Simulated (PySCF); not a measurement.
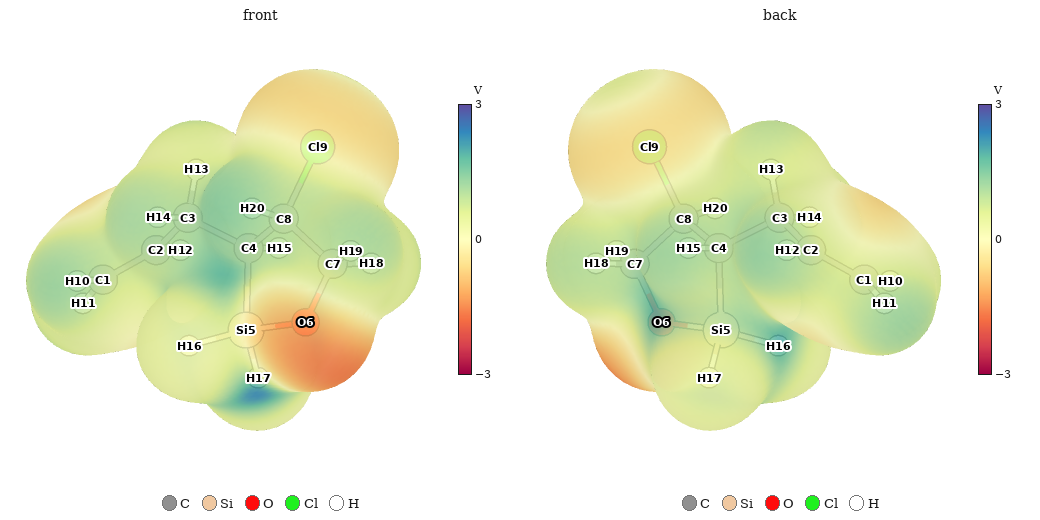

*C6H11ClOSi. The molecular electrostatic potential painted on the density surface at 0.004 e/bohr³, seen from the front and from behind; the colour scale runs from red (negative) to blue (positive).*

Geometry: PBE0-D3(BJ)/def2-SVP.

Theory: PySCF 2.14.0, PBE0/pcSseg-1, SCF density, gas phase, non-relativistic.

```xyz
20

C    -3.0707   -0.1137   -0.4096
C    -2.2190    0.8679   -0.1072
C    -1.1355    0.7817    0.9211
C     0.2479    0.8819    0.2851
Si    0.7492   -0.4827   -0.9384
O     2.3817   -0.4822   -0.5091
C     2.6868    0.5057    0.4485
C     1.4168    0.7878    1.2559
Cl    1.6191    2.2630    2.2570
H    -3.0483   -1.0734    0.1177
H    -3.8264    0.0064   -1.1898
H    -2.2754    1.8114   -0.6665
H    -1.2470    1.5938    1.6621
H    -1.2235   -0.1694    1.4737
H     0.3403    1.8421   -0.2568
H     0.1314   -1.8100   -0.6511
H     0.5575   -0.1421   -2.3764
H     3.0218    1.4424   -0.0357
H     3.5013    0.1526    1.0998
H     1.2451   -0.0327    1.9710
```

**Which sites attract a positive test charge, and which a negative one?**

A positive charge is drawn to the negative regions and a negative charge to the positive ones. The most negative region (about −1.6 V, or −37 kcal/mol for a unit charge) lies over O6, the most positive (about +1.9 V, or +44 kcal/mol for a unit charge) over Si5. Cl9 shows a σ-hole: about +0.5 V, or +12 kcal/mol for a unit charge at the tip opposite its bond, against about −0.5 V, or −12 kcal/mol for a unit charge on its flanks. O6 is a likely acceptor of a hydrogen bond.

Time and hardware: the PBE0/pcSseg-1 NMR shielding run behind this (20 atoms in its input) took 98 s (wall time) on one thread of Arm Neoverse N1, with a peak memory of 1 GiB. The host was shared with other jobs.
